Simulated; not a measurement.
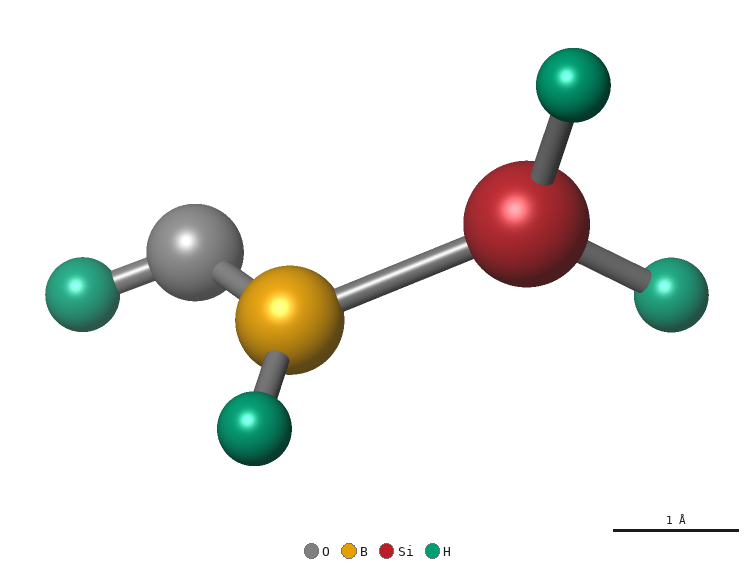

Figure made from data computed with an electronic-structure code.

The picture shows a molecular structure as a ball-and-stick model. Every bond is drawn as one stick, whatever its order.

The species has charge +1 and is a spin singlet.

What does the picture show?

The species is BH₄OSi⁺. The point group is Cs. Coordination: 1 O bent; 1 B trigonal planar; 1 Si trigonal planar.

The PBE0-D4/def2-TZVP run behind this (7 atoms in its input) took 14 s of wall time on 2 threads of Arm Neoverse V2. The host was shared, so the time is rough. The program was a development build.
